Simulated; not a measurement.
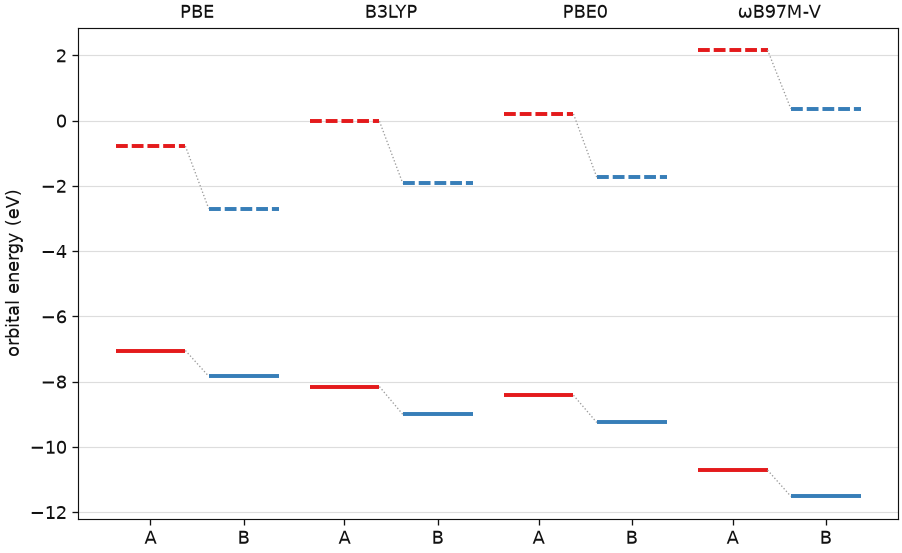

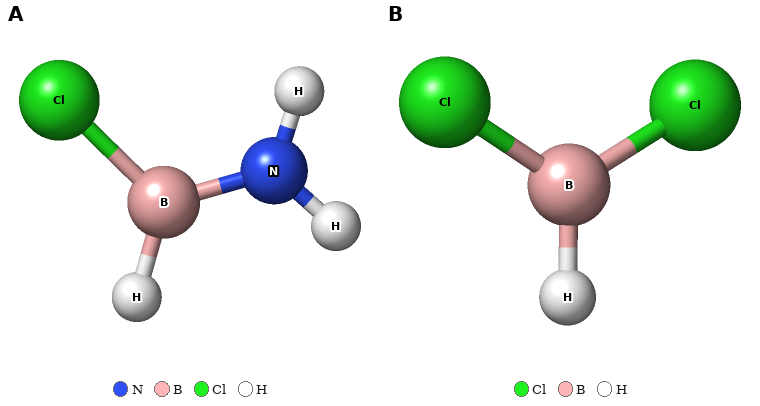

One change: A, BNH₃Cl (SMILES NBCl), becomes B, BHCl₂ (SMILES ClBCl). NH₂ on B is replaced by Cl. HOMO (solid) and LUMO (dashed) computed in def2-TZVPP at PBE0-D4/def2-TZVP geometries, both minima by their frequencies, gas phase. Empty levels above zero depend strongly on the basis.

> What does the change do to HOMO and LUMO?

PBE: the HOMO falls by 0.79 eV, the LUMO falls by 1.91 eV, and the separation goes from 6.27 to 5.14 eV. B3LYP: the HOMO falls by 0.85 eV, the LUMO falls by 1.90 eV, and the separation goes from 8.14 to 7.08 eV. PBE0: the HOMO falls by 0.83 eV, the LUMO falls by 1.94 eV, and the separation goes from 8.62 to 7.52 eV. ωB97M-V: the HOMO falls by 0.80 eV, the LUMO falls by 1.80 eV, and the separation goes from 12.88 to 11.88 eV.

> Do the functionals agree on the effect?

They agree on the direction for both levels; the HOMO shift lies between −0.85 and −0.79 eV and the LUMO shift between −1.94 and −1.80 eV, while the separations themselves differ by up to 6.7 eV between functionals.
